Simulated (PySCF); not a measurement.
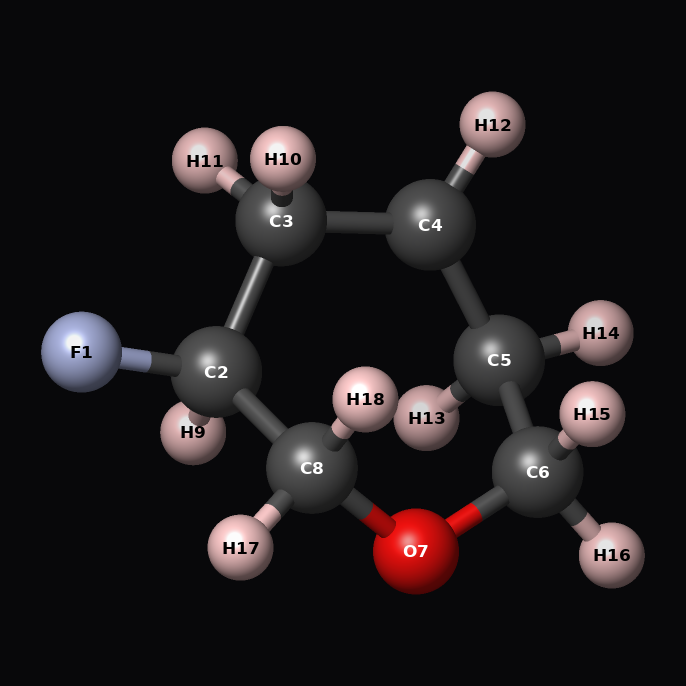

Charge 0, doublet. Computed geometry: GFN2-xTB optimisation. No frequency run is at hand to confirm it as a minimum. Method: UKS B3LYP, pcH-1 on C F H O, non-relativistic (PySCF 2.14.0). Fermi-contact and spin-dipolar terms alone, no spin-orbit part.

Which nucleus has the largest dipolar (anisotropic) hyperfine coupling?

13C at C4: principal values −80.9, −80.0, 160.9 MHz.

List the isotropic and dipolar parts for the nuclei with the largest dipolar parts, one of each equivalent set.

```csv
atom,isotope,a_iso (MHz),dipolar part (MHz)
C4,13C,90.5,"−80.9, −80.0, 160.9"
H12,1H,−63.3,"−38.6, 0.0, 38.6"
C6,13C,80.8,"−6.6, −5.9, 12.5"
H14,1H,8.1,"−5.3, −3.9, 9.1"
H11,1H,133.5,"−5.7, −3.3, 9.0"
H10,1H,79.7,"−4.8, −4.1, 8.9"
H13,1H,79.5,"−4.8, −4.1, 8.9"
H15,1H,−4.2,"−6.3, −1.6, 7.9"
```

Run time: the PySCF run behind this (18 atoms in its input) took 77 s of wall time on one thread of Arm Neoverse V1, with a peak memory of 0.96 GiB. The host was shared, so the time is rough.
